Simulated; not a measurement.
**Geometry relaxation of CoO (part 1 of 4)**

System: CoO (P6₃/mmc, 16 atoms in the cell).
Method: DFT PBE, scalar-relativistic, plane waves, PAW.

The structure was built on a prototype by a generator; it need not be a known phase. The run did not end well. It belongs to a series of runs on one base structure; here: stacking ABABCBCB. Figures and captions count atoms from 1; the log counts them from 0 in places.

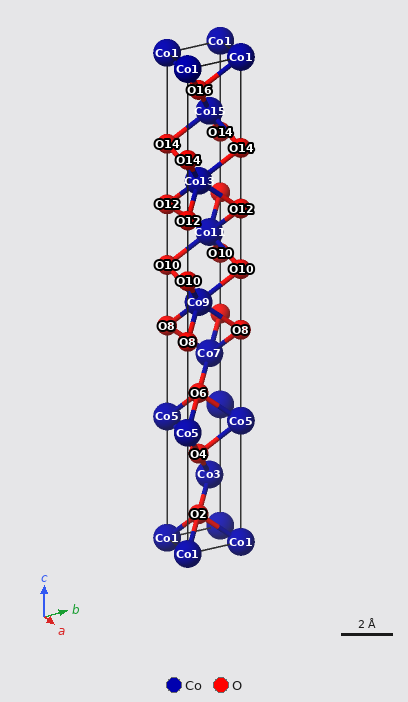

The structure as given in the input (ball-and-stick view of the cell of the calculation, seen slightly off an axis; atoms are numbered from 1 in the order of the input). Near neighbours in the crystal (not all of them lie inside the picture): Co has 6 O at 2.12 Å; O has 6 Co at 2.12 Å.

What the run reported

```tsv
quantity	value
outcome	stopped at the time limit
space group (tolerance 0.01 Å)	P6₃/mmc (194)
final cell	a = 2.855 Å, b = 2.855 Å, c = 21.547 Å, α = 90.00°, β = 90.00°, γ = 120.00°
hardware	2 threads of Arm Neoverse V2, 24 GiB of memory available, shared host
wall time	11 min (CPU time 22 min)
peak memory	1.2 GiB
```

What went wrong

The run was cut off by its time limit, so the output is incomplete.

Input
```yaml
crystal:
  lattice:
    - [3.0045058605, 0.0, 0.0]
    - [-1.5022529302, 2.601978401, 0.0]
    - [0.0, 0.0, 19.6144793948]
  atoms:
    - { symbol: Co, position: [0.0, 0.0, 0.0], spin: 2.74 }
    - { symbol: O, position: [0.6666666667, 0.3333333333, 0.0625], spin: 0.35 }
    - { symbol: Co, position: [0.3333333333, 0.6666666667, 0.125], spin: 2.74 }
    - { symbol: O, position: [0.6666666667, 0.3333333333, 0.1875], spin: 0.35 }
    - { symbol: Co, position: [0.0, 0.0, 0.25], spin: 2.74 }
    - { symbol: O, position: [0.6666666667, 0.3333333333, 0.3125], spin: 0.35 }
    - { symbol: Co, position: [0.3333333333, 0.6666666667, 0.375], spin: 2.74 }
    - { symbol: O, position: [0.0, 0.0, 0.4375], spin: 0.35 }
    - { symbol: Co, position: [0.6666666667, 0.3333333333, 0.5], spin: 2.74 }
    - { symbol: O, position: [0.0, 0.0, 0.5625], spin: 0.35 }
    - { symbol: Co, position: [0.3333333333, 0.6666666667, 0.625], spin: 2.74 }
    - { symbol: O, position: [0.0, 0.0, 0.6875], spin: 0.35 }
    - { symbol: Co, position: [0.6666666667, 0.3333333333, 0.75], spin: 2.74 }
    - { symbol: O, position: [0.0, 0.0, 0.8125], spin: 0.35 }
    - { symbol: Co, position: [0.3333333333, 0.6666666667, 0.875], spin: 2.74 }
    - { symbol: O, position: [0.6666666667, 0.3333333333, 0.9375], spin: 0.35 }
basis:
  ecutwfc: 420
kpoints:
  mp_grid: { grid: [12, 12, 3] }
hamiltonian:
  xc: pbe
scf:
  occupations: { method: gaussian, width: 0.1 }
  lower_state_search: "off"
output:
  forces: true
  stress: true
  eigenvalues: true
  populations: true
magnetization:
  spin_polarized: true
relax:
  adjacent_minimum: "off"
  f_tol: 0.01
  max_steps: 45
  cell: { stress_tol: 0.05 }
```

Launch command:
```bash
dft run input.yaml --threads 2 --pin off --max-ram 5120MiB --backend cpu --events-out ev --progress --plain --runs-dir out
```

The program's output
```
Engine: dft, aarch64-unknown-linux-gnu
Pseudopotentials: kind: paw
Pseudopotential: Co, paw, valence charge 17, recommended cutoff 420 eV (normal), Co.paw
Pseudopotential: O, paw, valence charge 6, recommended cutoff 420 eV (normal), O.paw
Functional definition: PBE
  parameter kappa = 0.804
  parameter beta = 0.06672455060314922
  exchange = pbe_x(kappa = kappa, mu = beta*pi^2/3)
  correlation = pbe_c(beta = beta)
Crystal: 16 atoms, lattice volume = 153.339 Å³
Basis set: ecut = 420 eV, 2909 PW (Γ), exchange–correlation on 48×48×270 points (8 copies of the dense FFT grid, shifted against one another)
Bands: 126, of which v1, the nominal top of the filled ones, is band 92 counted from 1 (91 counted from 0)
Symmetry: 24 space group operations
Space group: P63/mmc (ITA 194), of the structure as read, at distance tolerance 5.4e-5 Å
Magnetic group: BNS 194.263 (UNI 1493), of the structure as read, at distance tolerance 5.4e-5 Å
k-points: 38 of 432
Non-local potential: Co, projectors of the file, l = 0: 3, l = 1: 2, l = 2: 3, l = 3: 1
Non-local potential: O, projectors of the file, l = 0: 2, l = 1: 2, l = 2: 1
PAW form: soft (Blöchl's): semilocal exchange-correlation on the pseudo side does not see the compensation charge
PAW one-centre angular grid: Co, 590 points (default); XC on 64 Gauss nodes
PAW one-centre angular grid: O, 110 points (default); XC on 64 Gauss nodes
Initial density: superposition of atomic densities (chi_scale 0.1, normalization cell, long waves kept (reshape's long-wave potential 0.00 eV rms))
Starting moments: Σ|m| = 24.72 μB on 16 of 16 sites
Initial wavefunctions: pseudopotential atomic-orbital guess
Functional: x = pbe(κ = 0.804, μ = 0.2195149727645171), c = pbe(β = 0.06672455060314922)
SCF iter   1: F=—  HF=-45558.804298 eV  |F-HF|=—  |Δ(HF+E_count)|=         —  Δρ=4.02e-1 (↑1.36e-1 ↓4.02e-1)  dr2=3.07e2  dr2_m=4.09e1  M=9.633 μB ∫|m|=9.635 μB  β_m=0.30  ethr=3.10e-3  ⟨swp⟩=5.1  Hψ=30587  notcnv=0  defer=115
preconditioner: auto → Kerker (q_TF=auto, 2.812 Å⁻¹)  [metal: Δε(μ)=0.001 eV  Ē_g=12.199 eV  σ=0.100 eV  W_gap=0.01  n_scr=70 (ndim 8)  ℏωp=32.8 eV  f_vac=0.000  D(μ)=15.43/eV (n_scr^D=182)]
spin=Collinear: Kerker preconditioning applied to the charge; magnetization (m = ρ↑ − ρ↓) channel mixes plain (no charge-response kernel on spin).
SCF iter   2: F=—  HF=-45537.810740 eV  |F-HF|=—  |Δ(HF+E_count)|=    2.10e1  Δρ=1.67e-1 (↑6.26e-2 ↓1.67e-1)  dr2=2.89e1  dr2_m=1.02e1  M=24.017 μB ∫|m|=24.047 μB  β_m=0.30  ethr=3.10e-3  ⟨swp⟩=3.3  Hψ=22380  notcnv=0  defer=1316
SCF iter   3: F=—  HF=-45534.293756 eV  |F-HF|=—  |Δ(HF+E_count)|=    3.52e0  Δρ=1.25e-1 (↑4.29e-2 ↓1.25e-1)  dr2=2.66e1  dr2_m=6.67e0  M=23.662 μB ∫|m|=23.700 μB  β_m=0.30  ethr=3.10e-3  ⟨swp⟩=3.4  Hψ=17749  notcnv=0  defer=1209
SCF iter   4: F=—  HF=-45534.415788 eV  |F-HF|=—  |Δ(HF+E_count)|=   1.22e-1  Δρ=7.46e-2 (↑3.56e-2 ↓7.46e-2)  dr2=4.97e0  dr2_m=2.82e0  M=23.775 μB ∫|m|=23.840 μB  β_m=1.00  ethr=3.10e-3  ⟨swp⟩=2.0  Hψ=12081  notcnv=0  defer=1208
SCF iter   5: F=—  HF=-45535.015814 eV  |F-HF|=—  |Δ(HF+E_count)|=   6.00e-1  Δρ=7.37e-2 (↑2.74e-2 ↓7.37e-2)  dr2=1.56e1  dr2_m=1.21e0  M=22.000 μB ∫|m|=22.119 μB  β_m=0.30  ethr=2.70e-3  ⟨swp⟩=2.9  Hψ=16170  notcnv=0  defer=1209
SCF iter   6: F=—  HF=-45534.611413 eV  |F-HF|=—  |Δ(HF+E_count)|=   4.04e-1  Δρ=2.92e-2 (↑1.58e-2 ↓2.92e-2)  dr2=1.44e0  dr2_m=4.13e-1  M=23.821 μB ∫|m|=23.955 μB  β_m=0.30  ethr=2.70e-3  ⟨swp⟩=2.0  Hψ=12365  notcnv=0  defer=1211
SCF iter   7: F=—  HF=-45534.862105 eV  |F-HF|=—  |Δ(HF+E_count)|=   2.51e-1  Δρ=2.90e-2 (↑1.17e-2 ↓2.90e-2)  dr2=5.99e-1  dr2_m=5.23e-1  M=23.983 μB ∫|m|=24.132 μB  β_m=0.30  ethr=7.85e-4  ⟨swp⟩=1.9  Hψ=9331  notcnv=0  defer=1211
SCF iter   8: F=—  HF=-45535.095915 eV  |F-HF|=—  |Δ(HF+E_count)|=   2.34e-1  Δρ=3.13e-2 (↑7.47e-3 ↓3.13e-2)  dr2=1.37e0  dr2_m=4.43e-1  M=23.999 μB ∫|m|=24.168 μB  β_m=0.30  ethr=3.25e-4  ⟨swp⟩=1.5  Hψ=9383  notcnv=0  defer=1211
SCF iter   9: F=—  HF=-45535.118752 eV  |F-HF|=—  |Δ(HF+E_count)|=   2.28e-2  Δρ=1.29e-2 (↑5.17e-3 ↓1.29e-2)  dr2=2.43e-1  dr2_m=8.81e-2  M=23.997 μB ∫|m|=24.168 μB  β_m=0.30  ethr=3.25e-4  ⟨swp⟩=1.6  Hψ=11260  notcnv=0  defer=1211
Mixer restart at iter 9: flushing history
spin-set hold released at iteration 9 (site moments contracting): the magnetisation degrees of freedom join the quasi-Newton model from the next iteration; the mixer history was flushed
SCF iter  10: F=—  HF=-45535.152940 eV  |F-HF|=—  |Δ(HF+E_count)|=   3.42e-2  Δρ=2.08e-2 (↑4.61e-3 ↓2.08e-2)  dr2=1.04e0  dr2_m=1.37e-1  M=23.990 μB ∫|m|=24.162 μB  β_m=0.20  ethr=1.32e-4  ⟨swp⟩=1.9  Hψ=11319  notcnv=0  defer=1211  recentre
SCF iter  11: F=—  HF=-45535.161195 eV  |F-HF|=—  |Δ(HF+E_count)|=   8.25e-3  Δρ=2.96e-2 (↑3.75e-3 ↓2.96e-2)  dr2=1.97e0  dr2_m=3.33e-1  M=23.995 μB ∫|m|=24.164 μB  β_m=0.08  ethr=1.32e-4  ⟨swp⟩=1.9  Hψ=10190  notcnv=0  defer=1211
SCF iter  12: F=—  HF=-45535.153473 eV  |F-HF|=—  |Δ(HF+E_count)|=   7.72e-3  Δρ=4.20e-3 (↑3.50e-3 ↓4.20e-3)  dr2=8.93e-3  dr2_m=1.77e-2  M=23.994 μB ∫|m|=24.166 μB  β_m=0.09  ethr=1.32e-4  ⟨swp⟩=1.5  Hψ=10031  notcnv=0  defer=1211
SCF iter  13: F=—  HF=-45535.178180 eV  |F-HF|=—  |Δ(HF+E_count)|=   2.47e-2  Δρ=3.72e-3 (↑2.23e-3 ↓3.72e-3)  dr2=2.21e-2  dr2_m=8.64e-3  M=23.996 μB ∫|m|=24.174 μB  β_m=0.17  ethr=4.85e-6  ⟨swp⟩=2.1  Hψ=15708  notcnv=0  defer=1211
SCF iter  14: F=—  HF=-45535.198079 eV  |F-HF|=—  |Δ(HF+E_count)|=   1.99e-2  Δρ=3.06e-3 (↑9.23e-4 ↓3.06e-3)  dr2=1.98e-2  dr2_m=2.29e-3  M=23.999 μB ∫|m|=24.189 μB  β_m=0.19  ethr=4.85e-6  ⟨swp⟩=2.0  Hψ=16188  notcnv=0  defer=1211
SCF iter  15: F=—  HF=-45535.198469 eV  |F-HF|=—  |Δ(HF+E_count)|=   3.90e-4  Δρ=2.79e-3 (↑5.40e-4 ↓2.79e-3)  dr2=5.62e-3  dr2_m=3.14e-3  M=23.999 μB ∫|m|=24.188 μB  β_m=0.60  ethr=4.85e-6  ⟨swp⟩=1.0  Hψ=8431  notcnv=0  defer=1211
SCF iter  16: F=—  HF=-45535.202383 eV  |F-HF|=—  |Δ(HF+E_count)|=   3.91e-3  Δρ=1.98e-3 (↑4.20e-4 ↓1.98e-3)  dr2=5.01e-3  dr2_m=1.36e-3  M=23.999 μB ∫|m|=24.189 μB  β_m=0.67  ethr=3.05e-6  ⟨swp⟩=2.1  Hψ=13689  notcnv=0  defer=1211
SCF iter  17: F=—  HF=-45535.204855 eV  |F-HF|=—  |Δ(HF+E_count)|=   2.47e-3  Δρ=1.70e-3 (↑2.18e-4 ↓1.70e-3)  dr2=4.09e-3  dr2_m=9.04e-4  M=23.999 μB ∫|m|=24.188 μB  β_m=0.83  ethr=2.72e-6  ⟨swp⟩=2.0  Hψ=14375  notcnv=0  defer=1211
SCF iter  18: F=—  HF=-45535.205858 eV  |F-HF|=—  |Δ(HF+E_count)|=   1.00e-3  Δρ=2.65e-3 (↑2.84e-4 ↓2.65e-3)  dr2=2.01e-2  dr2_m=2.12e-3  M=23.999 μB ∫|m|=24.187 μB  β_m=0.61  ethr=2.22e-6  ⟨swp⟩=2.5  Hψ=12946  notcnv=0  defer=1211  recentre
SCF iter  19: F=—  HF=-45535.205425 eV  |F-HF|=—  |Δ(HF+E_count)|=   4.33e-4  Δρ=7.39e-4 (↑2.99e-4 ↓7.39e-4)  dr2=8.93e-4  dr2_m=1.10e-4  M=23.999 μB ∫|m|=24.188 μB  β_m=0.49  ethr=2.22e-6  ⟨swp⟩=2.1  Hψ=10837  notcnv=0  defer=1211
SCF iter  20: F=—  HF=-45535.205697 eV  |F-HF|=—  |Δ(HF+E_count)|=   2.72e-4  Δρ=8.29e-4 (↑1.38e-4 ↓8.29e-4)  dr2=2.49e-3  dr2_m=2.20e-4  M=23.999 μB ∫|m|=24.188 μB  β_m=0.34  ethr=4.85e-7  ⟨swp⟩=2.0  Hψ=13773  notcnv=0  defer=1211  recentre
SCF iter  21: F=—  HF=-45535.205717 eV  |F-HF|=—  |Δ(HF+E_count)|=   1.96e-5  Δρ=3.60e-4 (↑1.25e-4 ↓3.60e-4)  dr2=3.32e-4  dr2_m=3.34e-5  M=23.999 μB ∫|m|=24.188 μB  β_m=0.42  ethr=4.85e-7  ⟨swp⟩=1.0  Hψ=8507  notcnv=0  defer=1211
SCF iter  22: F=—  HF=-45535.205737 eV  |F-HF|=—  |Δ(HF+E_count)|=   2.05e-5  Δρ=1.63e-4 (↑2.47e-5 ↓1.63e-4)  dr2=1.06e-4  dr2_m=9.46e-6  M=23.999 μB ∫|m|=24.187 μB  β_m=0.46  ethr=1.80e-7  ⟨swp⟩=2.1  Hψ=13611  notcnv=0  defer=1211
SCF iter  23: F=—  HF=-45535.205751 eV  |F-HF|=—  |Δ(HF+E_count)|=   1.37e-5  Δρ=6.70e-5 (↑1.08e-5 ↓6.70e-5)  dr2=7.01e-6  dr2_m=1.48e-6  M=23.999 μB ∫|m|=24.187 μB  β_m=0.73  ethr=5.76e-8  ⟨swp⟩=1.0  Hψ=8632  notcnv=0  defer=1211
SCF iter  24: F=—  HF=-45535.205946 eV  |F-HF|=—  |Δ(HF+E_count)|=   1.95e-4  Δρ=7.11e-5 (↑5.46e-6 ↓7.11e-5)  dr2=1.38e-5  dr2_m=1.60e-6  M=23.999 μB ∫|m|=24.187 μB  β_m=0.73  ethr=3.81e-9  ⟨swp⟩=2.0  Hψ=12149  notcnv=0  defer=1211
SCF iter  25: F=—  HF=-45535.205946 eV  |F-HF|=—  |Δ(HF+E_count)|=   8.51e-8  Δρ=1.52e-5 (↑2.33e-6 ↓1.52e-5)  dr2=3.60e-7  dr2_m=7.27e-8  M=23.999 μB ∫|m|=24.187 μB  β_m=0.87  ethr=3.81e-9  ⟨swp⟩=1.0  Hψ=8365  notcnv=0  defer=1211
SCF iter  26: F=—  HF=-45535.205946 eV  |F-HF|=—  |Δ(HF+E_count)|=   5.91e-8  Δρ=3.27e-5 (↑3.95e-6 ↓3.27e-5)  dr2=2.11e-6  dr2_m=3.24e-7  M=23.999 μB ∫|m|=24.187 μB  β_m=0.87  ethr=1.96e-10  ⟨swp⟩=2.0  Hψ=10777  notcnv=0  defer=1211
SCF iter  27: F=—  HF=-45535.205946 eV  |F-HF|=—  |Δ(HF+E_count)|=   5.67e-8  Δρ=1.03e-5 (↑9.41e-7 ↓1.03e-5)  dr2=2.77e-7  dr2_m=3.32e-8  M=23.999 μB ∫|m|=24.187 μB  β_m=0.88  ethr=1.96e-10  ⟨swp⟩=2.0  Hψ=10237  notcnv=0  defer=1211
SCF iter  28: F=-45535.205946 eV  HF=-45535.205946 eV  |F-HF|=5.60e-8  |Δ(HF+E_count)|=   1.80e-9  Δρ=6.00e-6 (↑6.43e-7 ↓6.00e-6)  dr2=6.24e-8  dr2_m=1.11e-8  M=23.999 μB ∫|m|=24.187 μB  ethr=5.43e-11  ⟨swp⟩=8.2  Hψ=40217  notcnv=0
SCF 1 converged in 28 iterations: F = -45535.205946 eV  dr2 = 6.24e-8
  greatest PAW one-centre occupation: 1.004 electrons in one spin orbital (limit 2), on the Co atom at site 6 (counted from 0), in its partial waves of l = 1
relax step   1: F+E_penalty+E_count = -45535.20594614 eV  Δ(F+E_penalty+E_count) = +0.000e0 eV  max|allowed force component| = 6.078e-1 eV/Å  Δτ_max = 0.0000 Å  P = +1.925 GPa  Ω = 153.339 Å³  (28 SCF iters, dr2 threshold 1.00e-7 eV, accepted)
Crystal: 16 atoms, lattice volume = 153.617 Å³
Basis set: ecut = 420 eV, 2961 PW (Γ), exchange–correlation on 48×48×270 points (8 copies of the dense FFT grid, shifted against one another)
Initial density: handed on by an earlier stage of this run
Starting moments: Σ|m| = 24.72 μB on 16 of 16 sites; this step starts from the density that it was given
Initial wavefunctions: those handed on with the density
iter 1 solved again at ethr=7.80e-4 eV; its pass at ethr=3.10e-3 eV (dr2=1.44e0 eV) is discarded
```
